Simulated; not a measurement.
# IrPt in the L11 ordering: electron–phonon coupling and resistivity, part 2 of 4

Aim: how strongly do electrons couple to phonons in IrPt in the L11 ordering, and what resistivity does that give?

DFT PBEsol, scalar-relativistic, plane waves, PAW.

So far. Step 2 (Relaxation): The largest force is now zero by symmetry and the largest stress component 0.0038 GPa. Step 3 (Relaxing tightly for phonons): The largest force is now zero by symmetry and the largest stress component 2.8e-4 GPa, small enough for phonons. The relaxed cell has a = 2.753, c = 13.282 Å (conventional setting).

The structure was built from a prototype and need not be the compound's stable phase.

## 4. Phonons by linear response: q 2×2×2, k 6×6×6

Before any scattering is computed, the phonons show whether the structure is a minimum.

The input, input.yaml:

```yaml
crystal:
  lattice:
    - [3.8537230937, 1.9072864971, 1.9072864971]
    - [1.9072864971, 3.8537230937, 1.9072864971]
    - [1.9072864971, 1.9072864971, 3.8537230937]
  atoms:
    - { symbol: Ir, position: [0.0, 0.0, 0.0] }
    - { symbol: Pt, position: [0.5, 0.5, 0.5] }
kpoints:
  mp_grid: { grid: [6, 6, 6] }
hamiltonian:
  xc: pbesol
scf:
  occupations: { method: methfessel_paxton, width: 0.2 }
output:
  eigenvalues: true
phonons:
  method: dfpt
  qmesh: [2, 2, 2]
  temperatures: { t_max: 1000, t_step: 50 }
  qpath:
    path:
      - [[0.0, 0.0, 0.0], [0.5, 0.5, 0.5], [0.81185693, 0.18814307, 0.5]]
      - [[0.5, -0.18814307, 0.18814307], [0.5, 0.0, 0.0], [0.0, 0.0, 0.0], [0.34407153, -0.34407153, 0.0]]
      - [[0.65592847, 0.0, 0.34407153], [0.5, 0.0, 0.5], [0.0, 0.0, 0.0]]
    npoints: 10
```

Command:

```bash
$ dft run input.yaml --threads 4 --pin off --max-ram 8192MiB --backend cpu --events-out ev --progress --plain --runs-dir out
```

Numbers of over 12 decimals in the logs are rounded to 6 here.

What it wrote:

```text
[...]
Crystal: 2 atoms, lattice volume = 29.052 Å³
Basis set: ecut = 420 eV, 555 PW (Γ), exchange–correlation on 64×64×64 points (8 copies of the dense FFT grid, shifted against one another)
Bands: 22, of which v1, the nominal top of the filled ones, is band 18 counted from 1 (17 counted from 0)
Symmetry: 12 space group operations
k-points: 32 of 216
[...]
SCF iter   1: F=—  HF=-24182.707413 eV  |F-HF|=—  |Δ(HF+E_count)|=         —  Δρ=1.22e-2  dr2=5.38e-2  ethr=1.77e-3  ⟨swp⟩=4.7  Hψ=2621  notcnv=0
[...]
SCF iter   9: F=-24182.701385 eV  HF=-24182.701385 eV  |F-HF|=7.28e-12  |Δ(HF+E_count)|=  7.28e-12  S|Δr|=    0.00e0  Δρ=1.04e-7  dr2=4.51e-12  ethr=1.00e-12  ⟨swp⟩=5.4  Hψ=2909  notcnv=0
SCF 1 converged in 9 iterations: F = -24182.701385 eV  dr2 = 4.51e-12
[...]
phonons: the bands overlap, so this run is a metal and interpolates without the dipole-dipole term. If the crystal is really an insulator or semiconductor, its LO-TO splitting is missing
NSCF: frozen V_eff on 32 k-points
WARN: eigensolver did not converge in 3 slots of this pass, the one above among them; of largest residual over every band (k=4): 1 band(s) unlocked (lowest unlocked band 21, counted from 0; max residual 1.43e-5 eV among the unlocked bands, 1.43e-5 eV over every band); of lowest unlocked band (k=4): band 21
[...]
DFPT response loops at q = (0, 0, 0) (fractional): preconditioner auto → Kerker (q_TF=auto, 2.814 Å⁻¹) (partly filled bands, converged f_vac=0.000); β = 1.00, the filter's whole step (`scf.mixing.beta` (0.50) is not read by the response loops under this deck's `scf.mixing.preconditioner`; to damp them name `kerker` or `kerker_dos`, under which they read `scf.mixing.beta`, and type it under 1.00, their step now; both keys bind the ground state too); Broyden in place of MSR1
[...]
SCF converged after 9 iterations
Stability not checked: this state was not tested for a lower state beside it, because cold or Methfessel-Paxton smearing, or corrected tetrahedra, fill the levels in a way that the test cannot read (fill_not_monotonic; see scf.lower_state_search)
Free energy (F): -24182.701385 eV
[...]
Internal energy: -24182.699542 eV  (E = F + TS)
E sigma→0 (E₀):  -24182.700925 eV
Entropy (-TS):   -0.001843 eV (-0.922 meV/atom)
Fermi energy:    24.615109 eV
Step filling:    the computed levels leave a gap of 0.0052 eV = 0.0 smearing widths at the electron count; against every level under it full and every level over it empty, smearing changes F+E_penalty+E_count by -0.388 meV and its σ→0 estimate by +0.073 meV
[...]
--- Band table (eV; the first three rows and the last of 32) ---
  k-point 0: bands = [... 14 lower, 20.8233, 23.1449, 23.1449, 24.0022, 25.2027, 25.2027, 31.3703, 38.1587]
  k-point 1: bands = [... 14 lower, 21.3133, 21.7625, 22.6607, 23.4508, 24.7937, 28.0663, 31.4219, 39.3357]
  k-point 2: bands = [... 14 lower, 21.6143, 22.6868, 23.8059, 24.1191, 24.7813, 29.3455, 33.9423, 34.9279]
  k-point 31: bands = [... 14 lower, 21.5796, 21.5796, 22.6338, 22.6338, 23.8447, 23.8447, 38.0088, 38.3821]
--- Phonons (Γ-DFPT): 2 representative perturbations + reference (Σ response iterations 6) ---
  ASR residual: 8.084e-5 → 0.000e0 eV/Å²; symmetrization residual: 9.790e-6 eV/Å²
  ASR residual per site (eV/Å²): 8.08e-5 5.96e-5
  Γ frequencies (cm⁻¹): 0.00 0.00 0.00 111.67 111.67 207.98
--- Phonons (arbitrary-q DFPT): 4 irreducible q on the 2×2×2 mesh ---
  q = [0.0000, 0.0000, 0.0000] (star 1, of the zone-centre solve; hermiticity 2.42e-6, symmetrization 4.26e-13): -0.00 0.00 0.00 111.67 111.67 207.98
  q = [0.0000, 0.0000, -0.5000] (star 3, 4 solved perturbations in 360 linear systems a pass and spin channel, the states on 112 of 216 k-point pairs; hermiticity 1.64e-6, symmetrization 4.34e-7): 109.22 115.06 123.78 144.34 145.33 194.19
[...]
q = [-0.5000, -0.5000, -0.5000] (star 1, 2 solved perturbations on 68 of 216 k-point pairs; hermiticity 3.35e-6, symmetrization 1.68e-6): 69.19 69.19 73.90 73.90 138.91 157.56
  sum rule: each row above includes the acoustic sum rule's correction from the zone centre's row sums; it moved no ω² by more than (0.51 cm⁻¹)²
  mesh force constants: q→R imaginary residual 1.82e-17; ASR residual 8.084e-5 → 0.000e0 eV/Å²; symmetrization residual 7.105e-15 eV/Å²
  interpolated dispersion: 73 rows × 6 modes
  density of states and harmonic sums: on the 26×26×26 q-mesh, interpolated from the force constants of a 2×2×2 supercell (no non-analytic term)
  largest difference from the sums on the solved wave vectors: F 7.74e-2 eV, S 1.10e-4 and C_V 3.23e-5 eV/K
  zero-point energy: 0.047696 eV/cell   skipped modes (ω ≤ 0): 3   left out of the sums: 2.84e-5 of the cell's modes: C_V's classical limit lies that fraction below 3 k_B per atom; for a crystal, a wire or a layer, F and S can be off by more, and a phonons.interpolated_qmesh denser along its periods is the remedy for the sampling
```

Run time: 47 s. Hardware: 4 threads of Arm Neoverse N1, shared host; peak memory 0.61 GiB.

In the SCF lines HF is the Harris–Foulkes energy and dr2 the Hartree energy of the density residual, in eV; the loop may stop once dr2 is under the threshold and the program's other checks hold. Hψ counts applications of the Hamiltonian.

This step gave:

* zero point energy: 0.04770 eV/cell
* share of imaginary modes in the plain interpolation between solved wavevectors: 0
* highest frequency, solved or plainly interpolated: 208.9 cm⁻¹
* Debye temperature (second moment): 250 K

Solved on the 2×2×2 mesh alone; all other wavevectors are interpolated. Phonon branches along the path, in cm⁻¹:

| point | branch 1 | branch 2 | branch 3 | branch 4 | branch 5 | branch 6 |
| --- | --- | --- | --- | --- | --- | --- |
| Γ | 0 | 0 | 0 | 112 | 112 | 208 |
| T | 69 | 69 | 74 | 74 | 139 | 158 |
| H2 | 90 | 114 | 130 | 161 | 176 | 188 |
| jump to H0 | 90 | 114 | 130 | 161 | 176 | 188 |
| L | 109 | 115 | 124 | 144 | 145 | 194 |
| Γ | 0 | 0 | 0 | 112 | 112 | 208 |
| S0 | 91 | 121 | 123 | 170 | 171 | 186 |
| jump to S2 | 91 | 121 | 123 | 170 | 171 | 186 |
| F | 68 | 94 | 127 | 136 | 186 | 209 |
| Γ | 0 | 0 | 0 | 112 | 112 | 208 |

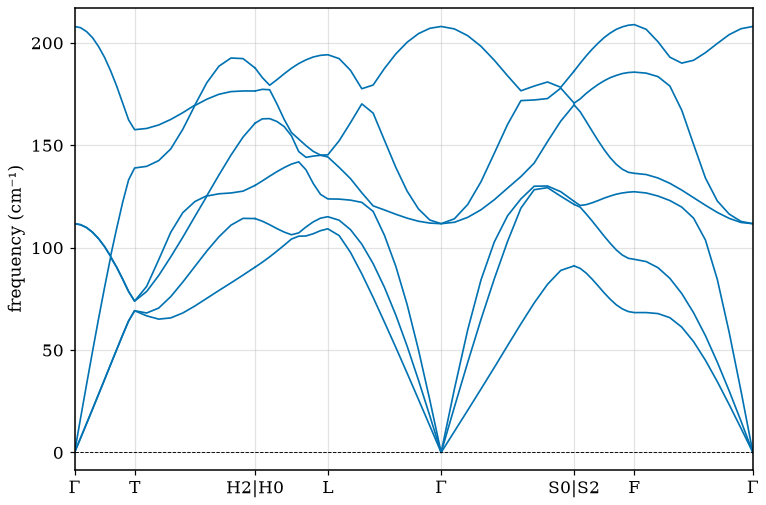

Phonon branches along the path.

Lowest modes at the softest wavevector of the mesh. The modes at q = (0.000, 0.500, 0.500) (shares of kinetic energy by element, %):

| mode | frequency (cm⁻¹) | Ir % | Pt % |
| --- | --- | --- | --- |
| 1 | 68.3 | 64 | 36 |
| 2 | 94.3 | 67 | 33 |
| 3 | 127.3 | 83 | 17 |
| 4 | 136.3 | 33 | 67 |
| 5 | 185.7 | 36 | 64 |
| 6 | 208.9 | 17 | 83 |

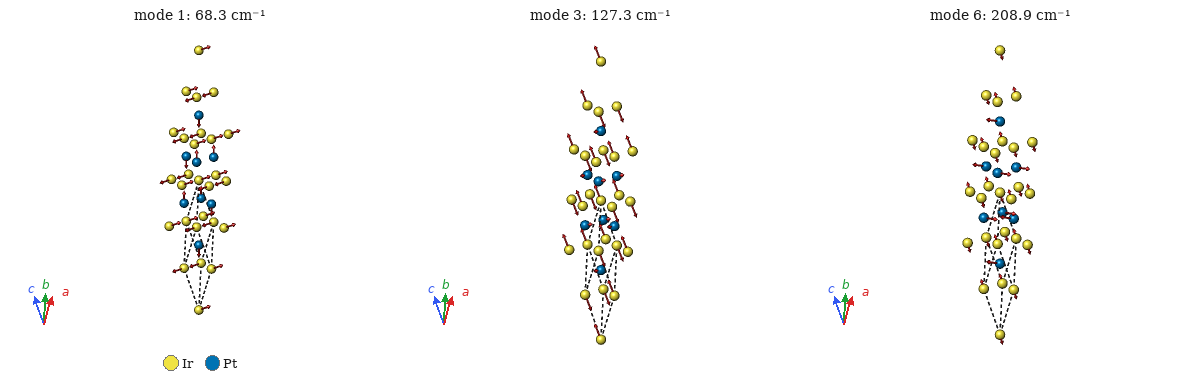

Displacement patterns of modes 1, 3 and 6 at q = (0.000, 0.500, 0.500); arrows are exaggerated. 2×2×2 cells are drawn. The axes are those of the cell as run, not the conventional ones. Some periodic images of atoms are drawn too.

Among the solved wavevectors the lowest mode, translations apart, is 68.3 cm⁻¹, so these are real on this k mesh.

## 5. Coupling and resistivity: q 2×2×2, k 6×6×6, scattering 12×12×12

A first run on coarse meshes.

Changes to input.yaml since step 4:

```diff
@@ -26 +26,5 @@
     npoints: 10
+  electrical_resistivity:
+    mesh: [12, 12, 12]
+    temperatures: [20.0, 50.0, 77.0, 100.0, 150.0, 200.0, 300.0, 400.0, 600.0, 800.0]
+  electron_occupations: "off"
```

What it wrote:

```text
[...]
Crystal: 2 atoms, lattice volume = 29.052 Å³
Basis set: ecut = 420 eV, 555 PW (Γ), exchange–correlation on 64×64×64 points (8 copies of the dense FFT grid, shifted against one another)
Bands: 22, of which v1, the nominal top of the filled ones, is band 18 counted from 1 (17 counted from 0)
Symmetry: 12 space group operations
k-points: 32 of 216
[...]
SCF iter   1: F=—  HF=-24182.707413 eV  |F-HF|=—  |Δ(HF+E_count)|=         —  Δρ=1.22e-2  dr2=5.38e-2  ethr=1.77e-3  ⟨swp⟩=4.7  Hψ=2621  notcnv=0
[...]
SCF iter   9: F=-24182.701385 eV  HF=-24182.701385 eV  |F-HF|=7.28e-12  |Δ(HF+E_count)|=  7.28e-12  S|Δr|=    0.00e0  Δρ=1.04e-7  dr2=4.51e-12  ethr=1.00e-12  ⟨swp⟩=5.4  Hψ=2909  notcnv=0
SCF 1 converged in 9 iterations: F = -24182.701385 eV  dr2 = 4.51e-12
[...]
SCF iter   1: F=—  HF=-24182.707413 eV  |F-HF|=—  |Δ(HF+E_count)|=         —  Δρ=1.22e-2  dr2=5.38e-2  ethr=1.77e-3  ⟨swp⟩=4.7  Hψ=2621  notcnv=0
[...]
SCF iter   9: F=-24182.701385 eV  HF=-24182.701385 eV  |F-HF|=1.46e-11  |Δ(HF+E_count)|=  7.28e-12  S|Δr|=    0.00e0  Δρ=1.03e-7  dr2=4.48e-12  ethr=1.00e-12  ⟨swp⟩=2.2  Hψ=1406  notcnv=0
SCF 2 converged in 9 iterations: F = -24182.701385 eV  dr2 = 4.48e-12
[...]
SCF converged after 9 iterations
[...]
Free energy (F): -24182.701385 eV
[...]
Internal energy: -24182.699542 eV  (E = F + TS)
E sigma→0 (E₀):  -24182.700925 eV
Entropy (-TS):   -0.001843 eV (-0.922 meV/atom)
Fermi energy:    24.615109 eV
[...]
--- Band table (eV; the first three rows and the last of 32) ---
  k-point 0: bands = [... 14 lower, 20.8233, 23.1449, 23.1449, 24.0022, 25.2027, 25.2027, 31.3703, 38.1587]
  k-point 1: bands = [... 14 lower, 21.3133, 21.7625, 22.6607, 23.4508, 24.7937, 28.0663, 31.4219, 39.3357]
  k-point 2: bands = [... 14 lower, 21.6143, 22.6868, 23.8059, 24.1191, 24.7813, 29.3455, 33.9423, 34.9279]
  k-point 31: bands = [... 14 lower, 21.5796, 21.5796, 22.6338, 22.6338, 23.8447, 23.8447, 38.0088, 38.3821]
[...]
ASR residual: 7.486e-5 → 0.000e0 eV/Å²; symmetrization residual: 8.627e-8 eV/Å²
  ASR residual per site (eV/Å²): 1.30e-5 7.49e-5
  Γ frequencies (cm⁻¹): 0.00 0.00 0.00 111.67 111.67 207.97
--- Phonons (arbitrary-q DFPT): 4 irreducible q on the 2×2×2 mesh ---
[...]
interpolated dispersion: 73 rows × 6 modes
[...]
--- Electrical resistivity: potentials and phonons of a 2×2×2 supercell ---
  scattering by harmonic phonons alone, with no dipole-dipole term; scattering by other electrons, impurities, surfaces and spin disorder is left out, and so is spin–orbit coupling
  the resistivity is that of a variational response, whose dependence on the energy is improved iteratively
  at the Fermi level of each mesh (of a tensor a third of its trace):
           mesh   spin    states/(eV spin)  plasma energy (eV)         λ      λ_tr    ħω_log (meV)
       12×12×12                     1.2200              8.5693    0.5677    0.6811          12.961
          6×6×6                     1.2006              7.7838    0.6452    0.8458          12.832
          3×3×3                     1.1942              8.2423    0.8879    1.1306          13.069
  resistivity on the deck's mesh, µΩ·cm:
     T (K)       trace/3  mesh converged            xx            yy            zz    lowest order   relaxation time
     20.00     2.4654e-2              no     2.4654e-2     2.4654e-2     2.4654e-2       4.9660e-2         2.6562e-2
     50.00     6.7820e-1              no     6.7820e-1     6.7820e-1     6.7820e-1       9.0969e-1         6.5345e-1
     77.00      1.7349e0              no      1.7349e0      1.7349e0      1.7349e0        2.0558e0          1.6472e0
    100.00      2.6727e0              no      2.6727e0      2.6727e0      2.6727e0        3.0483e0          2.5325e0
    150.00      4.6226e0              no      4.6226e0      4.6226e0      4.6226e0        5.1362e0          4.3798e0
    200.00      6.4796e0              no      6.4796e0      6.4797e0      6.4797e0        7.1509e0          6.1414e0
    300.00      1.0083e1              no      1.0083e1      1.0083e1      1.0083e1        1.1084e1          9.5614e0
    400.00      1.3644e1              no      1.3644e1      1.3644e1      1.3644e1        1.4975e1          1.2942e1
    600.00      2.0765e1              no      2.0765e1      2.0765e1      2.0765e1        2.2750e1          1.9710e1
    800.00      2.7891e1              no      2.7891e1      2.7891e1      2.7891e1        3.0529e1          2.6490e1
  mean free path at 20 K (of a tensor a third of its trace): 2546 nm by what each carries, 1780 by the Fermi surface alone
[...]
the resistivity times a path that all electrons share, by the Fermi surface of the deck's mesh alone (a third of the trace): 4.290e-16 Ω·m²
  not converged in the mesh (λ; λ_tr; the resistivity at 20 K by 40.03 %; the resistivity at 50 K by 60.88 %; the resistivity at 77 K by 63.19 %; the resistivity at 100 K by 63.68 %; the resistivity at 150 K by 63.75 %; the resistivity at 200 K by 63.48 %; the resistivity at 300 K by 62.82 %; the resistivity at 400 K by 62.26 %; the resistivity at 600 K by 61.39 %; the resistivity at 800 K by 60.33 %): between neighb [...]
  vibrations of 8 cells: unjudged by the run; compare a larger repeat
  the changes of the potential over all sites missed a rigid shift's by 0.00 % (the site terms' by 0.02 %)
  between the force constants' wavevectors the phonons are obtained by Fourier interpolation alone: phonons.electron_occupations is off
```

Run time: 5 min. Hardware: 4 threads; peak memory 1.2 GiB; 19 min of CPU time.

This step gave:

```yaml
resistivity_at_300_k: 10.08 μΩ cm, mean of the axes
coupling_constant_lambda: 0.5677
density_of_states_at_the_fermi_level: 1.22 states/eV a spin and cell
log_mean_phonon_energy_omega_log: 12.96 meV
transport_coupling_constant_lambda_tr: 0.6811, 0.6811, 0.6811 (xx, yy, zz)
drude_plasma_energy: 8.569, 8.569, 8.569 eV (xx, yy, zz)
resistivity_times_mean_free_path: 4.29, 4.29, 4.29 × 10⁻¹⁶ Ω m² (xx, yy, zz)
second_moment_phonon_energy_omega: 14.51 meV, from the broadened α²F curve
coupling_lambda_by_branch: 0.182, 0.111, 0.101, 0.0811, 0.0533, 0.0393 (branches by rank of frequency)
```

The crystal's axes do not lie along x, y and z, so these columns mix them; the principal values at 300 K are 7.80, 11.2 and 11.2 μΩ cm. Resistivity, by row:

| T (K) | ρ_xx (μΩ cm) | ρ_yy | ρ_zz | ρ by Ziman's lowest order, mean | ρ by relaxation times, mean | within 2 % of the coarser mesh |
| --- | --- | --- | --- | --- | --- | --- |
| 20 | 0.02465 | 0.02465 | 0.02465 | 0.04966 | 0.02656 | no |
| 50 | 0.6782 | 0.6782 | 0.6782 | 0.9097 | 0.6535 | no |
| 77 | 1.735 | 1.735 | 1.735 | 2.056 | 1.647 | no |
| 100 | 2.673 | 2.673 | 2.673 | 3.048 | 2.532 | no |
| 150 | 4.623 | 4.623 | 4.623 | 5.136 | 4.38 | no |
| 200 | 6.48 | 6.48 | 6.48 | 7.151 | 6.141 | no |
| 300 | 10.08 | 10.08 | 10.08 | 11.08 | 9.561 | no |
| 400 | 13.64 | 13.64 | 13.64 | 14.98 | 12.94 | no |
| 600 | 20.76 | 20.76 | 20.76 | 22.75 | 19.71 | no |
| 800 | 27.89 | 27.89 | 27.89 | 30.53 | 26.49 | no |

The crystal's axes are tilted against x, y and z, so components by x, y and z mix them. Some states were left unconverged by the eigensolver. By its own test the run is not converged in the mesh. λ = 0.568 and 10.1 μΩ cm at 300 K. The run's own test puts 63 % between its two finest meshes on the component of the resistivity at 300 K that moves most, so it is not converged. By the run's own test λ moves by 14 % between its two finest scattering meshes.

(Continued in part 3 of 4.)

[Logs are printed without paths, hosts, clocks, repeated set-up lines and the standing remarks that a program may print on its own settings, such as how far it seeks lower states.]

[Hosts, paths, dates, database ids (printed as entryN), source tags and the programs' standing remarks are cut or masked in the printed files.]
